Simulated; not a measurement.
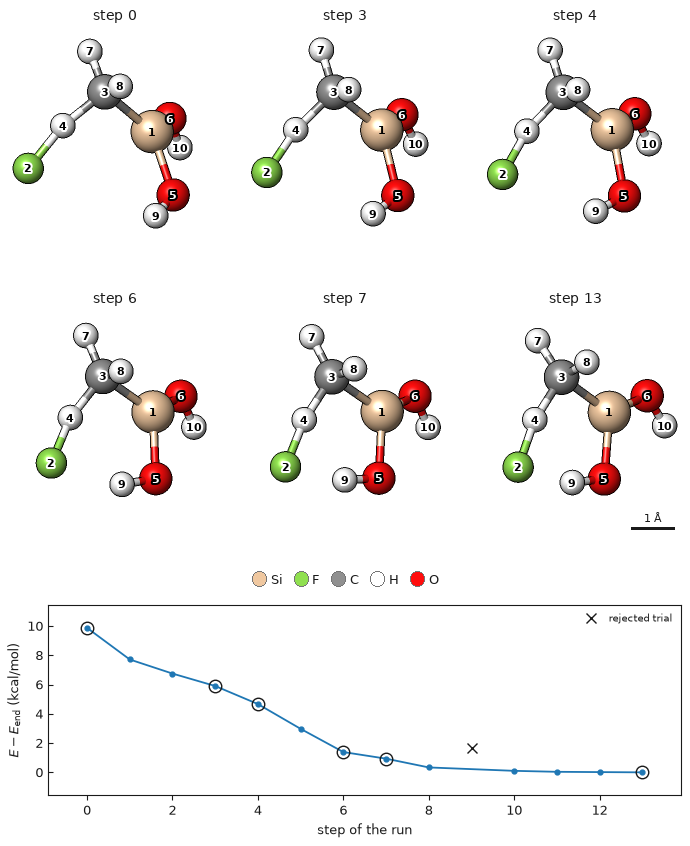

Frames of a constrained relaxation of CH$_{5}$FO$_{2}$Si, marked on the history of the run. Style: ball-and-stick. Shown from a free direction.

The reaction that was planned forms F2–H4 and breaks Si1–F2, C3–H4 (atoms numbered from 1 in input order).

Computed with RKS PBE0-D4/def2-SVP. Set-up: held fixed: the distance between atoms 2 (F) and 4 (H), the distance between atoms 1 (Si) and 2 (F), the distance between atoms 3 (C) and 4 (H), counting from 1; force threshold 0.04 eV/Å; at most 150 steps.

Q: What happens along the run?

A: After 12 accepted moves (13 points after the start) the energy has fallen by 9.87 kcal/mol. Largest force component left free by the constraints: 1.1 eV/Å at the start, 0.03 eV/Å at the end. The line search rejected the trial step at point 9 of the run, counted from 0. The atom that moves furthest after the best rigid fit is H9 (1.10 Å). By element the largest moves are H 1.10 Å, F 1.04 Å, O 0.70 Å, Si 0.21 Å, C 0.15 Å. Near-neighbour distances that change, for instance: O5–H9 0.956 → 1.041 Å, C3–H8 1.087 → 1.106 Å, Si1–O6 1.597 → 1.616 Å, C3–H7 1.084 → 1.100 Å. Among the angles between lasting bonds that change: C3–Si1–O5 122.2° → 104.4°, Si1–O5–H9 120.5° → 106.9°, H4–C3–H7 109.4° → 119.7°. Among other motions, groups turn about Si1–C3 by about 40°. The run took 21 s on 4 threads of Arm Neoverse V1 (shared host). From step 0 to 3: F2 moves most (0.39 Å), energy −3.97 kcal/mol. From step 3 to 4: F2 moves most (0.20 Å), energy −1.23 kcal/mol. From step 4 to 6: H9 moves most (0.39 Å), energy −3.28 kcal/mol. From step 6 to 7: H9 moves most (0.20 Å), energy −0.45 kcal/mol. From step 7 to 13: O and H atoms move most (0.18 Å), energy −0.94 kcal/mol.
